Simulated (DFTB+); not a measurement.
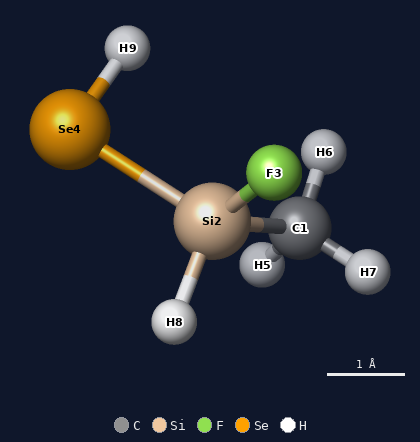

**Figure 1.** The structure (ball-and-stick view, seen at a tilt; atoms are numbered from 1 in the order of the input). Bond lengths as drawn: C–H 1.09 Å, C–Si 1.85 Å, F–Si 1.60 Å, H–Se 1.47 Å, H–Si 1.48 Å and Se–Si 2.27 Å.

**CH$_{5}$FSeSi: single-point calculation**

CH$_{5}$FSeSi, SMILES C[SiH](F)[SeH], computed with GFN2-xTB, R-SCC, dispersion built in, COSMO solvent water (DFTB+ 25.1).

The geometry comes from this level: PBE0-D4/def2-TZVP.

**The program's output**
```
|  DFTB+ development version (commit: a23bfb2)

Reading input file 'dftb_in.hsd'
Parser version: 14

--------------------------------------------------------------------------------

Processed input in HSD format written to 'dftb_pin.hsd'

Starting initialization...
--------------------------------------------------------------------------------
OpenMP threads:              1
Chosen random seed:          116738509
Current stacksize:           unlimited
Mode:                        Static calculation
Self consistent charges:     Yes
SCC-tolerance:                 0.100000E-04
Max. scc iterations:                    100
Shell resolved Hubbard:      Yes
Spin polarisation:           No
Nr. of up electrons:            13.000000
Nr. of down electrons:          13.000000
Periodic boundaries:         No
Electronic solver:           Relatively robust
Mixer:                       Broyden mixer
Mixing parameter:                  0.200000
Nr. of chrg. vec. in memory:            100
Max. SCC-cycles:                        100
tblite library version:      0.3.0
-> parametrization:          GFN2-xTB
-> repulsion:                Yes
-> dispersion:               Yes
-> halogen bonding:          No
-> electrostatics:           Yes
   -> isotropic:             Yes
   -> anisotropic:           Yes
   -> third-order:           Yes
Electronic temperature:              0.950045E-03 H      0.258520E-01 eV
Initial charges:             Set automatically (system chrg:   0.000E+00)
Included shells:             C:  s, p
                            Si:  s, p, d
                             F:  s, p
                            Se:  s, p, d
                             H:  s
Solvation:                   conductor like screening model
Dielectric constant:           7.850000E+01
Free energy shift:             0.000000E+00 H      0.000000E+00 eV
Grid points:                   2.718000E+03 total           302 per atom
Solver:                      domain decomposition
SASA model:                  No
Solvated fields rescaled:    Yes
Extra options:
                             Mulliken analysis

--------------------------------------------------------------------------------

***  Geometry step: 0

 iSCC Total electronic   Diff electronic      SCC error
    1   -0.14274853E+02    0.00000000E+00    0.14464816E+01
    2   -0.14464893E+02   -0.14274853E+02    0.89556469E+00
    3   -0.14495191E+02   -0.19004053E+00    0.35436303E+00
    4   -0.14497125E+02   -0.30297650E-01    0.33269357E+00
    5   -0.14497914E+02   -0.19343864E-02    0.26771143E+00
    6   -0.14499068E+02   -0.78816237E-03    0.24442097E+00
    7   -0.14503944E+02   -0.11548352E-02    0.11008480E+00
    8   -0.14505840E+02   -0.48756663E-02    0.52459004E-01
    9   -0.14505480E+02   -0.18959171E-02    0.80593415E-01
   10   -0.14506394E+02    0.36031977E-03    0.68075292E-01
   11   -0.14506623E+02   -0.91415127E-03    0.29354040E-01
   12   -0.14506685E+02   -0.22874575E-03    0.24886403E-01
   13   -0.14506720E+02   -0.62273894E-04    0.15433318E-02
   14   -0.14506721E+02   -0.34855176E-04    0.14103657E-02
   15   -0.14506727E+02   -0.11613570E-05    0.98876913E-03
   16   -0.14506725E+02   -0.58698088E-05    0.49751385E-03
   17   -0.14506726E+02    0.16275241E-05    0.38440637E-03
   18   -0.14506725E+02   -0.51505163E-06    0.15418973E-03
   19   -0.14506725E+02    0.55093853E-06    0.10134860E-04
   20   -0.14506725E+02    0.31904042E-06    0.33566709E-05

Total Energy:                      -14.4138501146 H         -392.2208 eV
Extrapolated to 0K:                -14.4138501146 H         -392.2208 eV
Total Mermin free energy:          -14.4138501146 H         -392.2208 eV
Force related energy:              -14.4138501146 H         -392.2208 eV

Cavity information written to dftbp.cosmo

--------------------------------------------------------------------------------
--------------------------------------------------------------------------------
SCC                                    +       1.32 ( 99.1%)       1.34 ( 99.0%)
--------------------------------------------------------------------------------
Missing                                +       0.01 (  0.9%)       0.01 (  1.0%)
Total                                  =       1.33 (100.0%)       1.35 (100.0%)
--------------------------------------------------------------------------------
```

**File detailed.out**
```
Fermi distribution function

Calculation with static geometry

********************************************************************************
 iSCC Total electronic   Diff electronic      SCC error
   20   -0.14506725E+02    0.31904042E-06    0.33566709E-05
********************************************************************************

 Total charge:    -0.00000000

 Atomic gross charges (e)
 Atom           Charge
    1      -0.19843643
    2       0.63027661
    3      -0.29310848
    4      -0.64126926
    5       0.09642866
    6       0.10504658
    7       0.09134600
    8      -0.00373516
    9       0.21345149

Nr. of electrons (up):     26.00000000
Atom populations (up)
 Atom       Population
    1       4.19843643
    2       3.36972339
    3       7.29310848
    4       6.64126926
    5       0.90357134
    6       0.89495342
    7       0.90865400
    8       1.00373516
    9       0.78654851

l-shell populations (up)
 Atom Sh.   l       Population
    1   1   0       1.03149887
    1   2   1       3.16693756
    2   1   0       1.33227344
    2   2   1       1.67643510
    2   3   2       0.36101485
    3   1   0       1.76552318
    3   2   1       5.52758530
    4   1   0       2.01233218
    4   2   1       4.56214139
    4   3   2       0.06679570
    5   1   0       0.90357134
    6   1   0       0.89495342
    7   1   0       0.90865400
    8   1   0       1.00373516
    9   1   0       0.78654851

Orbital populations (up)
 Atom Sh.   l   m       Population  Label
    1   1   0   0       1.03149887  s
    1   2   1  -1       1.05184339  p_y
    1   2   1   0       1.04714313  p_z
    1   2   1   1       1.06795104  p_x
    2   1   0   0       1.33227344  s
    2   2   1  -1       0.72483793  p_y
    2   2   1   0       0.54330434  p_z
    2   2   1   1       0.40829282  p_x
    2   3   2  -2       0.06382752  d_xy
    2   3   2  -1       0.04584213  d_yz
    2   3   2   0       0.07603786  d_z2
    2   3   2   1       0.11985051  d_xz
    2   3   2   2       0.05545684  d_x2-y2
    3   1   0   0       1.76552318  s
    3   2   1  -1       1.89288677  p_y
    3   2   1   0       1.88250833  p_z
    3   2   1   1       1.75219021  p_x
    4   1   0   0       2.01233218  s
    4   2   1  -1       1.21091446  p_y
    4   2   1   0       1.68955002  p_z
    4   2   1   1       1.66167691  p_x
    4   3   2  -2       0.00988456  d_xy
    4   3   2  -1       0.02633635  d_yz
    4   3   2   0       0.00413606  d_z2
    4   3   2   1       0.02183970  d_xz
    4   3   2   2       0.00459903  d_x2-y2
    5   1   0   0       0.90357134  s
    6   1   0   0       0.89495342  s
    7   1   0   0       0.90865400  s
    8   1   0   0       1.00373516  s
    9   1   0   0       0.78654851  s

Fermi level:                        -0.3195959700 H           -8.6966 eV
Band energy:                       -14.3539846225 H         -390.5918 eV
TS:                                  0.0000000000 H            0.0000 eV
Band free energy (E-TS):           -14.3539846225 H         -390.5918 eV
Extrapolated E(0K):                -14.3539846225 H         -390.5918 eV
Input / Output electrons (q):     26.0000000000     26.0000000000

Energy H0:                         -14.5326833041 H         -395.4544 eV
Energy SCC:                          0.0459564295 H            1.2505 eV
Solvation energy:                   -0.0199979352 H           -0.5442 eV
Total Electronic energy:           -14.5067248098 H         -394.7481 eV
Repulsive energy:                    0.0977457130 H            2.6598 eV
Total energy:                      -14.4138501146 H         -392.2208 eV
Extrapolated to 0:                 -14.4138501146 H         -392.2208 eV
Total Mermin free energy:          -14.4138501146 H         -392.2208 eV
Force related energy:              -14.4138501146 H         -392.2208 eV

Non-constrained calculation

SCC converged

Dipole moment:    0.28536558    1.13129434   -2.24294123 au
Dipole moment:    0.72532700    2.87546364   -5.70098841 Debye
```

**File band.out**
```
 KPT            1  SPIN            1  KWEIGHT    1.0000000000000000
     1    -23.7970  2.00000
     2    -20.9283  2.00000
     3    -18.4768  2.00000
     4    -15.4870  2.00000
     5    -14.6073  2.00000
     6    -14.5447  2.00000
     7    -14.1601  2.00000
     8    -13.3092  2.00000
     9    -12.8183  2.00000
    10    -12.7123  2.00000
    11    -11.7996  2.00000
    12    -11.6098  2.00000
    13    -11.0455  2.00000
    14     -6.3478  0.00000
    15     -4.9994  0.00000
    16     -4.8483  0.00000
    17     -4.2658  0.00000
    18     -2.1871  0.00000
    19     -1.2952  0.00000
    20     -0.7471  0.00000
    21     -0.6114  0.00000
    22      2.0682  0.00000
    23      3.0282  0.00000
    24      4.8472  0.00000
    25      6.1696  0.00000
    26      6.3449  0.00000
    27     10.5631  0.00000
    28     14.5179  0.00000
    29     18.2128  0.00000
    30     25.1632  0.00000
    31     30.7894  0.00000
```

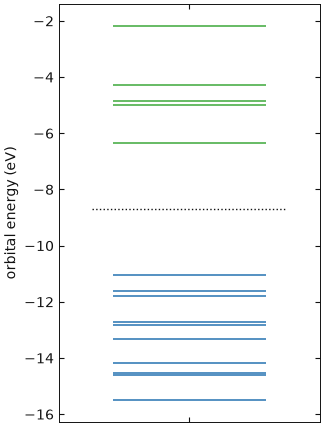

**Figure 2.** Orbital energies near the frontier; the dotted line parts filled from empty levels, and levels within 0.02 eV of each other stand side by side. Highest filled −11.05 eV, lowest empty −6.35 eV, 4.70 eV apart.

The run was set up as follows.

**The input (dftb_in.hsd)**
```
Geometry = {
  TypeNames = {
    "C" "Si" "F" "Se" "H"
  }
  TypesAndCoordinates [Angstrom] = {
    1 0.022000 0.604500 -1.003100
    2 0.411300 -0.676600 0.276000
    3 1.817000 -0.289700 0.939300
    4 -1.205500 -0.851300 1.856100
    5 -0.903300 0.352100 -1.524800
    5 -0.099000 1.587900 -0.543200
    5 0.832300 0.665800 -1.734200
    5 0.547800 -2.045000 -0.275300
    5 -1.334100 0.606100 1.992200
  }
}

Hamiltonian = xTB {
  Method = "GFN2-xTB"
  Solvation = Cosmo {
    Solvent = fromName {
      "water"
    }
    RadiiScaling = {
      C = 1.1
      Si = 1.1
      F = 1.1
      Se = 1.1
      H = 1.1
    }
    AngularGrid = 302
    FreeEnergyShift [kcal/mol] = 0.0
    Solver = DomainDecomposition {
      MaxMoment = 10
      Accuracy = 1e-08
    }
  }
}

Options = {
  WriteResultsTag = Yes
}

ParserOptions = {
  ParserVersion = 14
}
```

Run as:
```bash
dftb+ > dftb.out
```

**Key numbers**

- outcome: converged
- Mermin free energy: −14.413850 hartree
- solvation energy: −0.019998 hartree
- basis functions: 31
- HOMO: −11.05 eV
- LUMO: −6.35 eV
- dipole moment: 6.43 D
- hardware: 1 thread of Intel Xeon (Sapphire Rapids), 32 GiB of memory available, shared host
- wall time: 1.4 s
- peak memory: 0.071 GiB

**Remarks**

Settings noted for this run: angular_grid.
